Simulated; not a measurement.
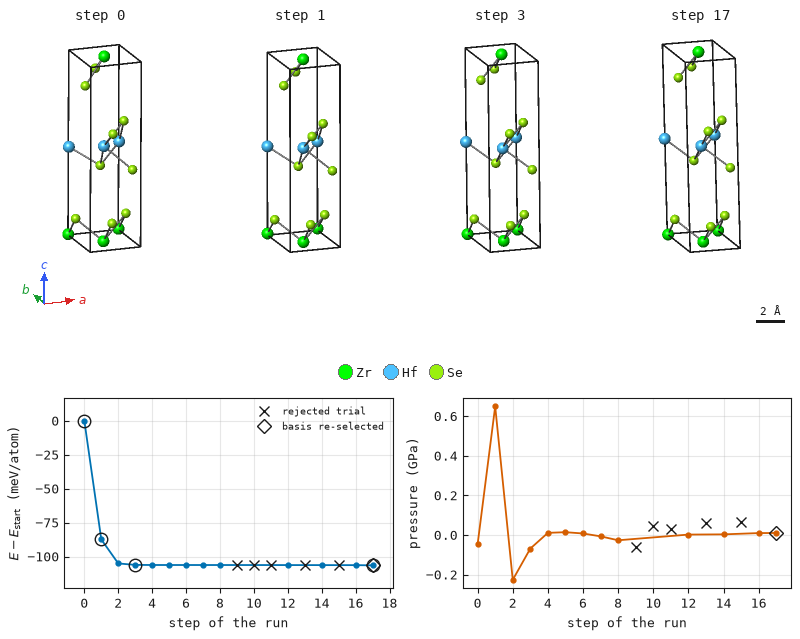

Frames of a relaxation of solid HfZrSe4 (a generated structure, set up in P1) (coarse preliminary run), marked on the history of the run. Style: ball-and-stick. Shown: the cell of the calculation, slightly off an axis.

Level of theory: DFT PBE, scalar-relativistic, plane waves, PAW.

Input file:
```yaml
crystal:
  lattice:
    - [3.8501920875, 0.0085513822, 0.0967013895]
    - [0.0148113288, 6.4052509696, -0.0524417613]
    - [0.3558216656, -0.1114079812, 13.988471677]
  atoms:
    - { symbol: Zr, position: [0.0003707892, -0.010288594, 0.0048539364] }
    - { symbol: Zr, position: [0.4850940857, 0.5022522944, -0.0017679904] }
    - { symbol: Hf, position: [0.0032749374, -0.0165392304, 0.4779994952] }
    - { symbol: Hf, position: [0.4822419885, 0.4938559943, 0.513664762] }
    - { symbol: Se, position: [0.0480716058, 0.3621554845, 0.8646973848] }
    - { symbol: Se, position: [0.4644814112, 0.8572603728, 0.9015848241] }
    - { symbol: Se, position: [-0.0214033525, 0.3250560102, 0.3876540057] }
    - { symbol: Se, position: [0.5393063962, 0.7823167912, 0.3810923125] }
    - { symbol: Se, position: [0.5174286212, 0.1659584914, 0.6087966189] }
    - { symbol: Se, position: [0.9610239796, 0.6799333721, 0.6191866409] }
    - { symbol: Se, position: [0.5170978168, 0.190921337, 0.1231356221] }
    - { symbol: Se, position: [1.003011721, 0.6671176764, 0.1191023878] }
basis:
  ecutwfc: 420
kpoints:
  mp_grid: { grid: [4, 2, 1] }
hamiltonian:
  xc: pbe
scf:
  occupations: { method: gaussian, width: 0.1 }
  lower_state_search: "off"
output:
  forces: true
  stress: true
  eigenvalues: true
relax:
  adjacent_minimum: "off"
  f_tol: 0.025
  max_steps: 60
  cell: { stress_tol: 0.25 }
```

Command:
```bash
dft run input.yaml --threads 4 --pin off --max-ram 8192MiB --backend cpu --events-out ev --progress --plain --runs-dir out
```

### Describe the path.

The largest moves relative to the cell, 0.42 Å, are those of Se5 and Se8. Se8 goes roughly along [−3 3 1]. Largest moves by element: Se 0.42 Å, Hf 0.37 Å, Zr 0.11 Å. The drawn cell changes as follows: a 3.851 → 3.819 Å (−0.9 %), b 6.405 → 6.545 Å (+2.2 %), c 13.993 → 14.382 Å (+2.8 %), α 90.9° → 90.3°, β 87.1° → 90.3°, γ 89.8° → 90.0°; the volume changes by +4.3 %. Among the contacts that change: Zr1–Se5 3.113 → 2.744 Å, Hf3–Se9 2.993 → 2.700 Å, Zr1–Se6 2.385 → 2.648 Å, Zr1–Se11 2.941 → 2.688 Å. Bond angles that change, for instance: Se7–Hf3–Se10 164.1° → 179.9°, Se8–Hf4–Se9 165.5° → 179.7°, Se7–Hf3–Se8 101.5° → 89.3°. The space group stays P1 (No. 1). The energy falls by 106 meV per atom in 11 accepted moves (17 points after the start). Largest force component: 2.3 eV/Å at the start, 0.017 eV/Å at the end. The pressure goes from −0.05 to 0.01 GPa. The line search rejected the trial steps at points 9, 10, 11, 13, 15 of the run. The SCF was repeated once at an unchanged geometry on a basis and grid sized afresh for the cell, which shifted the energy by 0.2 meV per atom at most. From step 0 to 1: Se5 moves most (0.19 Å), volume −0.6 %, energy −87.4 meV per atom. From step 1 to 3: Hf and Se atoms move most (0.20 Å), volume +3.4 %, energy −18.7 meV per atom. From step 3 to 17: Se8 moves most (0.14 Å), volume +1.4 %, energy −0.3 meV per atom.

```json
{"step": "0", "E − E(0), meV/atom": "0.00", "largest force component, eV/Å": "2.3432", "pressure, GPa": "-0.05", "volume, Å³/atom": "28.728", "note": ""}
{"step": "1", "E − E(0), meV/atom": "-87.37", "largest force component, eV/Å": "0.5996", "pressure, GPa": "0.65", "volume, Å³/atom": "28.545", "note": ""}
{"step": "2", "E − E(0), meV/atom": "-105.05", "largest force component, eV/Å": "0.2025", "pressure, GPa": "-0.23", "volume, Å³/atom": "29.185", "note": ""}
{"step": "3", "E − E(0), meV/atom": "-106.12", "largest force component, eV/Å": "0.0478", "pressure, GPa": "-0.07", "volume, Å³/atom": "29.525", "note": ""}
{"step": "4", "E − E(0), meV/atom": "-106.19", "largest force component, eV/Å": "0.0179", "pressure, GPa": "0.01", "volume, Å³/atom": "29.663", "note": ""}
{"step": "5", "E − E(0), meV/atom": "-106.21", "largest force component, eV/Å": "0.0112", "pressure, GPa": "0.01", "volume, Å³/atom": "29.711", "note": ""}
{"step": "6", "E − E(0), meV/atom": "-106.21", "largest force component, eV/Å": "0.0110", "pressure, GPa": "0.01", "volume, Å³/atom": "29.766", "note": ""}
{"step": "7", "E − E(0), meV/atom": "-106.21", "largest force component, eV/Å": "0.0105", "pressure, GPa": "-0.01", "volume, Å³/atom": "29.853", "note": ""}
{"step": "8", "E − E(0), meV/atom": "-106.21", "largest force component, eV/Å": "0.0154", "pressure, GPa": "-0.03", "volume, Å³/atom": "29.917", "note": ""}
{"step": "9", "E − E(0), meV/atom": "-106.14", "largest force component, eV/Å": "0.0937", "pressure, GPa": "-0.06", "volume, Å³/atom": "30.082", "note": "rejected"}
{"step": "10", "E − E(0), meV/atom": "-106.18", "largest force component, eV/Å": "0.1002", "pressure, GPa": "0.05", "volume, Å³/atom": "29.971", "note": "rejected"}
{"step": "11", "E − E(0), meV/atom": "-106.17", "largest force component, eV/Å": "0.1141", "pressure, GPa": "0.03", "volume, Å³/atom": "29.901", "note": "rejected"}
{"step": "12", "E − E(0), meV/atom": "-106.25", "largest force component, eV/Å": "0.0147", "pressure, GPa": "0.00", "volume, Å³/atom": "29.907", "note": ""}
{"step": "13", "E − E(0), meV/atom": "-106.21", "largest force component, eV/Å": "0.0401", "pressure, GPa": "0.06", "volume, Å³/atom": "30.012", "note": "rejected"}
{"step": "14", "E − E(0), meV/atom": "-106.28", "largest force component, eV/Å": "0.0140", "pressure, GPa": "0.00", "volume, Å³/atom": "29.938", "note": ""}
{"step": "15", "E − E(0), meV/atom": "-106.25", "largest force component, eV/Å": "0.0392", "pressure, GPa": "0.07", "volume, Å³/atom": "29.992", "note": "rejected"}
{"step": "16", "E − E(0), meV/atom": "-106.30", "largest force component, eV/Å": "0.0166", "pressure, GPa": "0.01", "volume, Å³/atom": "29.951", "note": ""}
{"step": "17", "E − E(0), meV/atom": "-106.45", "largest force component, eV/Å": "0.0165", "pressure, GPa": "0.01", "volume, Å³/atom": "29.951", "note": "same geometry, new basis"}
```

Limits of the set-up: layers or molecules are held without a dispersion correction, so their spacing is unreliable.

The PBE cell relaxation behind this (12 atoms in its input) needed 65 s (wall time) on 4 threads of Intel Xeon 6975P-C (Granite Rapids), with a peak memory of 1.1 GiB. The host was shared, so the time is rough. The program was a development build.
